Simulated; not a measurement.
A series of calculations on CH3FS2

**1. Relaxation**

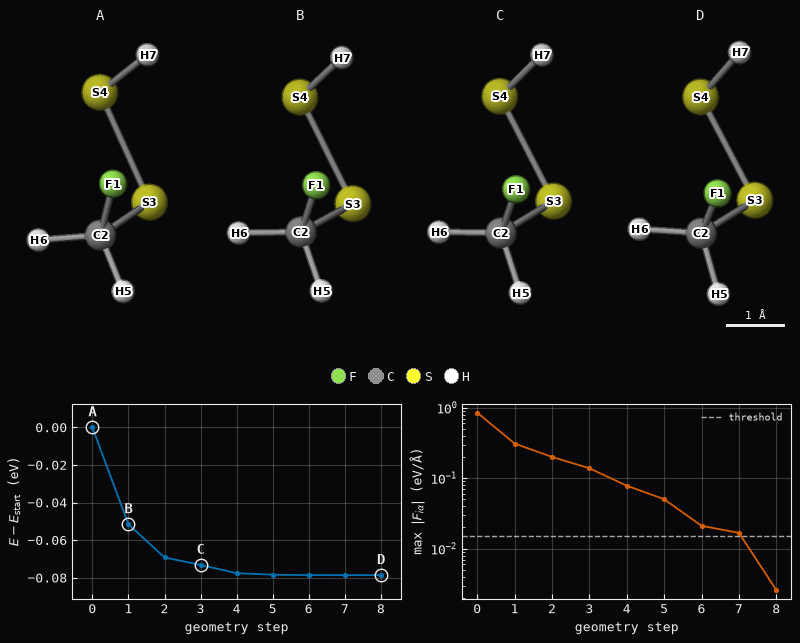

Frames of a relaxation of CH3FS2, marked on the history of the run. Style: ball-and-stick. Shown from a free direction.

The run was meant to prepare an end point of a later path (torsion) calculation, from a guessed geometry; whether the relaxed structure still is that end point isn't judged here.

Computed with RKS PBE-D4/def2-SVP. (no spin polarisation; force threshold 0.015 eV/Å; at most 40 steps)

Describe the path.

Over 8 geometry steps the energy falls by 0.079 eV. The largest force component goes from 0.85 to 0.0026 eV/Å. F1 moves most after the best rigid fit: 0.25 Å. By element the largest moves are F 0.25 Å, H 0.19 Å, S 0.12 Å, C 0.05 Å. Some distances before and after: S3–S4 2.131 → 2.090 Å, C2–H5 1.091 → 1.115 Å, C2–S3 1.805 → 1.820 Å, S4–H7 1.377 → 1.369 Å. Bond angles that change, for instance: F1–C2–S3 108.6° → 113.3°, S3–C2–H5 107.8° → 104.5°, S3–C2–H6 111.9° → 109.2°. Cost: 10 s on 1 thread of AMD EPYC 9R45 96-Core Processor (Zen 5) (shared host), peak memory 0.16 GiB. From step 0 to 1: H6 moves most (0.13 Å), energy −0.052 eV. From step 1 to 3: F and H atoms move most (0.09 Å), energy −0.022 eV. From step 3 to 8: F1 moves most (0.09 Å), energy −0.005 eV.

```tsv
step	E − E(0), eV	largest force component, eV/Å
0	0.0000	0.8511
1	-0.0515	0.3099
2	-0.0692	0.2004
3	-0.0732	0.1383
4	-0.0776	0.0783
5	-0.0784	0.0503
6	-0.0786	0.0211
7	-0.0786	0.0167
8	-0.0786	0.0026
```

**2. Relaxation**

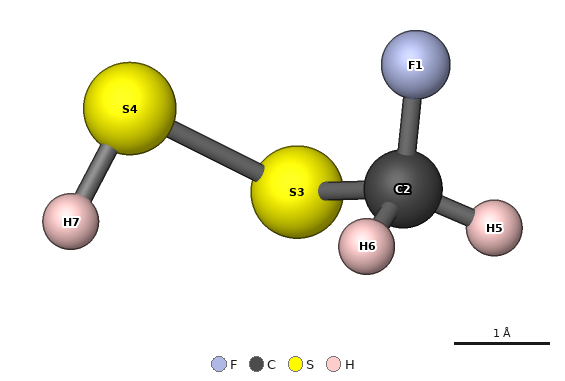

Starting structure of CH3FS2. The picture is a ball-and-stick view, seen at a tilt.

The run was meant to prepare an end point of a later path (torsion) calculation, from a guessed geometry; whether the relaxed structure still is that end point isn't judged here.

Method: RKS PBE-D4/def2-SVP.

Input file:
```yaml
crystal:
  periodic: [false, false, false]
  atoms:
    - { symbol: F, position_ang: [-1.0117, -0.2735, 0.9921] }
    - { symbol: C, position_ang: [-0.5828, 0.7551, 0.1773] }
    - { symbol: S, position_ang: [0.22, 0.0441, -1.2742] }
    - { symbol: S, position_ang: [1.766, -1.1229, -0.3856] }
    - { symbol: H, position_ang: [-1.4215, 1.3616, -0.1689] }
    - { symbol: H, position_ang: [0.1061, 1.3983, 0.7563] }
    - { symbol: H, position_ang: [2.75196, -0.16997, -0.51038] }
basis:
  gaussian: { orbitals: def2-SVP }
hamiltonian:
  xc: pbe
  dispersion: d4
relax:
  f_tol: 0.015
  max_steps: 40
```

Command:
```bash
dft run input.yaml --threads 1 --pin off --max-ram 2048MiB --backend cpu --events-out ev --progress --plain --runs-dir out
```

Predict the outcome.

Answer. After 5 accepted moves (6 points after the start) the energy has fallen by 7.84 kJ/mol. The largest force component goes from 0.95 to 0.01 eV/Å. The line search rejected the trial step at point 3 of the run, counted from 0. F1 moves most after the best rigid fit: 0.25 Å. By element the largest moves are F 0.25 Å, H 0.17 Å, S 0.12 Å, C 0.06 Å. Near-neighbour distances that change, for instance: S3–S4 2.131 → 2.091 Å, C2–H5 1.091 → 1.116 Å, C2–S3 1.805 → 1.823 Å, F1–C2 1.381 → 1.370 Å. Among the angles between lasting bonds that change: F1–C2–S3 108.6° → 113.8°, S3–C2–H5 107.8° → 103.9°, S3–C2–H6 111.9° → 109.3°. Cost: 8.4 s on 1 thread of AMD EPYC 9R45 96-Core Processor (Zen 5) (shared host), peak memory 0.15 GiB.

The structure at the end:

```xyz
7

F    -1.2385   -0.1872    1.0274
C    -0.5897    0.7028    0.2125
S     0.1969   -0.0695   -1.2400
S     1.8357   -1.0562   -0.3955
H    -1.3205    1.4210   -0.2284
H     0.1787    1.2507    0.7994
H     2.7654   -0.0688   -0.5887
```

After the run, drawn alike:

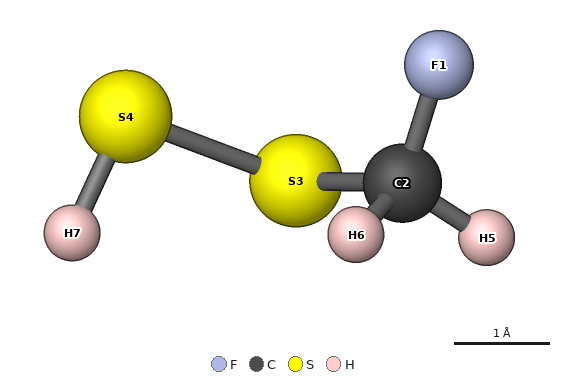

**3. Path**

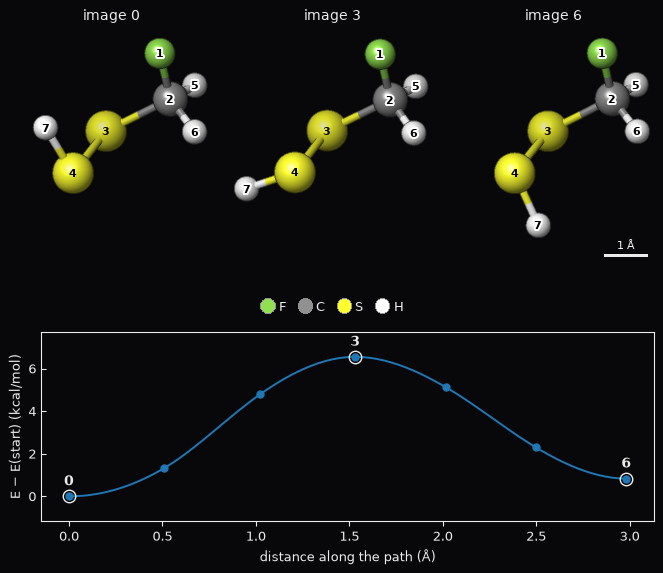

A search for the minimum-energy path of CH₃FS₂ by the nudged elastic band. Images are numbered from 0 (start) to 6 (end). Style: ball-and-stick. Shown from a free direction.

Method: RKS PBE-D4/def2-SVP.

The input:
```yaml
crystal:
  periodic: [false, false, false]
  atoms:
    - { symbol: F, position_ang: [-1.248387, -0.194127, 1.007009] }
    - { symbol: C, position_ang: [-0.602946, 0.713116, 0.202651] }
    - { symbol: S, position_ang: [0.138445, -0.039587, -1.279735] }
    - { symbol: S, position_ang: [1.784922, -1.045356, -0.47546] }
    - { symbol: H, position_ang: [-1.331837, 1.455946, -0.196878] }
    - { symbol: H, position_ang: [0.189847, 1.226655, 0.787465] }
    - { symbol: H, position_ang: [1.131256, -2.184647, -0.090952] }
basis:
  gaussian: { orbitals: def2-SVP }
hamiltonian:
  xc: pbe
  dispersion: d4
neb:
  order_check: false
  images: 5
  f_tol: 0.05
  max_iterations: 60
  initial_path: idpp
  final_atoms:
    - { symbol: F, position_ang: [-1.64708367, 0.08629972, 0.94260595] }
    - { symbol: C, position_ang: [-0.6458249, 0.68958507, 0.2279887] }
    - { symbol: S, position_ang: [-0.0796894, -0.28192529, -1.2075354] }
    - { symbol: S, position_ang: [0.99485665, -1.83374209, -0.30781534] }
    - { symbol: H, position_ang: [-1.01604279, 1.64113326, -0.22129714] }
    - { symbol: H, position_ang: [0.21706866, 0.89307649, 0.89809273] }
    - { symbol: H, position_ang: [2.23801544, -1.26242715, -0.3779395] }
```

Run as
```bash
dft run input.yaml --threads 1 --pin off --max-ram 2048MiB --backend cpu --events-out ev --progress --plain --runs-dir out
```

Describe the mechanism and the energy profile.

The motion is a rotation about the S3–S4 bond by about 180°. No bond forms or breaks between the ends. Among the angles between lasting bonds that change up to the highest image: S3–S4–H7 97.6° → 92.3°, C2–S3–S4 101.9° → 98.1°. The highest point, image 3, lies 6.6 kcal/mol above the start and 5.7 kcal/mol above the end; the end is at +0.8 kcal/mol relative to the start. The band is converged. At the top, the vibrational analysis gives one imaginary mode (262i cm⁻¹), as a transition state must have.

Cost: 34 s on 1 thread of AMD EPYC 9R45 96-Core Processor (Zen 5) (shared host), peak memory 0.16 GiB.
